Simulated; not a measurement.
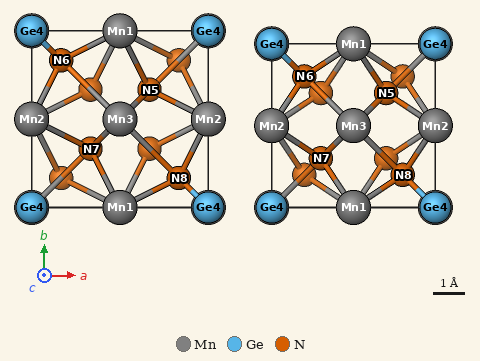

Two geometries of a crystal of Mn$_{3}$GeN$_{4}$ (built on the Tl3VS4 type) (coarse preliminary run), drawn at one scale. One is the start of a relaxation, the other its converged end. Style: ball-and-stick. Shown: the conventional cell (2 times the calculation's cell), along the c axis. Lengths and directions refer to the drawn axes.

The calculation used DFT PBE, scalar-relativistic, plane waves, PAW. Settings: plane-wave cutoff 420 eV; k-point mesh 4 × 4 × 4; occupations gaussian; smearing width 0.1 eV; collinear spin; cell and atoms relaxed; force threshold 0.04 eV/Å; at most 70 steps.

> Which one is relaxed?

The right one is the relaxed one. Case: Tl3VS4 type (I-43m, No. 217). The largest moves relative to the cell, 0.30 Å, are those of N5, N6, N7 and N8. N6 goes along [1 −1 −1]. Mn and Ge stay in place. Cell: a = b = c 5.842 → 5.412 Å (−7.4 %). Volume −20.5 %. Some distances before and after: Mn1–N5 2.919 → 2.542 Å, Mn1–Mn2 2.921 → 2.706 Å, Ge4–N5 1.690 → 1.869 Å, Mn1–N5 (another image) 2.385 → 2.231 Å. Among the angles between lasting bonds that change: N5–Mn1–N6 70.7° → 86.3°, N5–Mn1–N7 131.7° → 122.1°, Mn1–N5–Ge4 89.9° → 82.1°. The space group stays I-43m (No. 217). Over 5 accepted moves (7 points after the start) the energy falls by 425 meV per atom. Largest force component: 3.7 eV/Å at the start, 0.0038 eV/Å at the end. The pressure goes from 4.94 to 0.22 GPa. The SCF was repeated twice at an unchanged geometry on a basis and grid sized afresh for the cell, which shifted the energy by 3.0 meV per atom at most.

Time and hardware: the PBE cell relaxation behind this (8 atoms in its input) took 76 s of wall time on one thread of Arm Neoverse V1, with a peak memory of 0.39 GiB. The command was `dft run input.yaml --threads 1 --pin off --max-ram 2560MiB --backend cpu --events-out ev --progress --plain --runs-dir out`. The host was shared, so the time is rough. The program was a development build.
